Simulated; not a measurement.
**ClGaH3NO: density, localisation and related maps**

```
atom    x (Å)    y (Å)    z (Å)
  Ga  -0.1001  -0.2012  -0.1466
  Cl   0.0606  -0.4544   1.9991
   O   1.3905  -0.2041  -1.1470
   H   2.1859  -0.3140  -0.5940
   N  -1.7282  -0.1345  -0.9491
   H  -2.5471   0.1193  -0.3926
   H  -1.7937   0.2371  -1.8997
```

Computed with RKS PBE/def2-SVP.

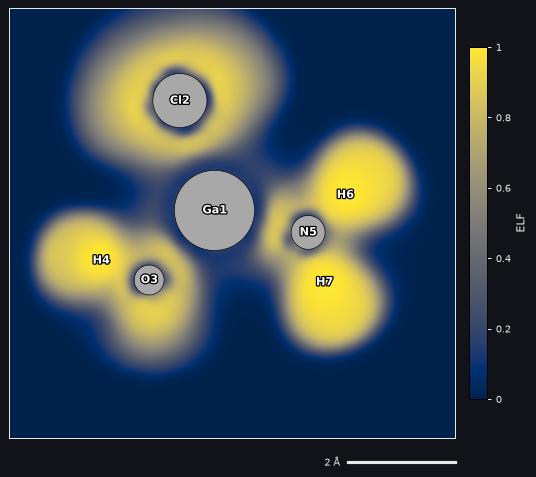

Figure 1. ELF on the plane of atoms Cl2, Ga1 and O3. Grey discs cover the atomic cores.

> What do the fields say about this system?

- The section cuts through Ga, Cl, O, H and N sites.
- Ga–O (1.80 Å): the ELF peaks at about 0.85 in the valence shell of O, 0.6 Å from its nucleus, and is about 0.25 at the midpoint.
- Ga–N (1.82 Å): the ELF peaks at about 0.85 in the valence shell of N, 0.6 Å from its nucleus, and is about 0.35 at the midpoint.
- Ga–Cl (2.17 Å): the ELF peaks at about 0.85 in the valence shell of Cl, 0.9 Å from its nucleus, and is about 0.50 at the midpoint.
- O–H (0.97 Å): the ELF climbs to about 1 towards the hydrogen, as it does in any bond to H: a covalent bond by its length.
- N–H (1.02 Å): the ELF climbs to about 1 towards the hydrogen: a covalent bond by its length.
- The ELF also peaks beside O3 and Cl2, away from the bonds: lone-pair regions.

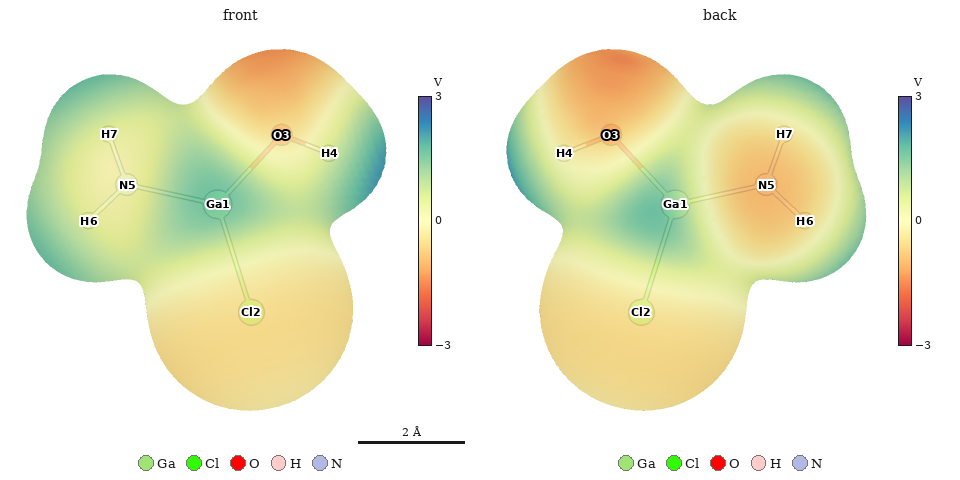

Figure 2. The electrostatic potential painted on the density surface at 0.002 e/bohr³, seen from the front and from behind; the colour scale runs from red (negative) to blue (positive).

> Where is the surface potential most negative and most positive?

The most negative region (about −1.4 V) lies over O3, the most positive (about +2.1 V) over H4. O3 is a likely acceptor of a hydrogen bond.

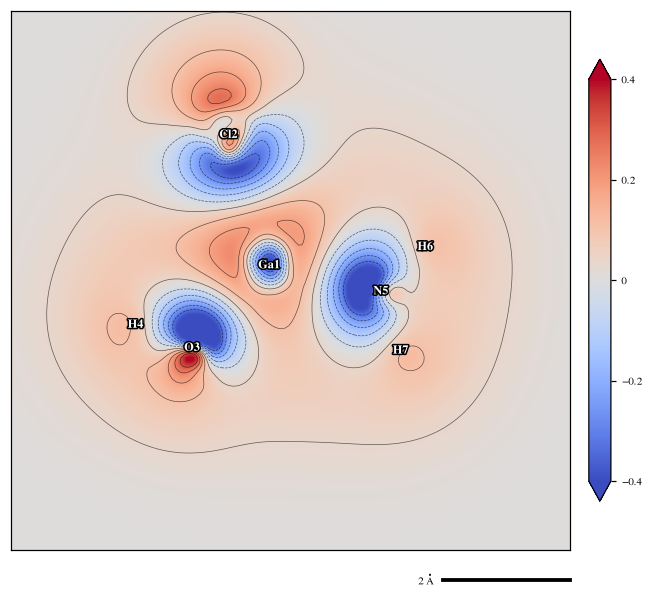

Figure 3. One frontier orbital on the plane of atoms Cl2, Ga1 and O3 (values in Å⁻³ᐟ²; the overall sign is arbitrary).

> Which orbital is it: HOMO or LUMO?

The LUMO, at −1.56 eV. Its weight (Hirshfeld) is mainly on Ga1 (about 45 %), Cl2 (about 15 %), O3 (about 15 %) and N5 (about 10 %).

Time and hardware: the PBE/def2-SVP relaxation behind this (7 atoms in its input) took 53 s of wall time on one thread of Arm Neoverse V2, with a peak memory of 0.14 GiB. The command was `dft run input.yaml --threads 1 --pin off --max-ram 2048MiB --backend cpu --events-out ev --progress --plain --runs-dir out`. The host was shared with other jobs. The program was a development build.
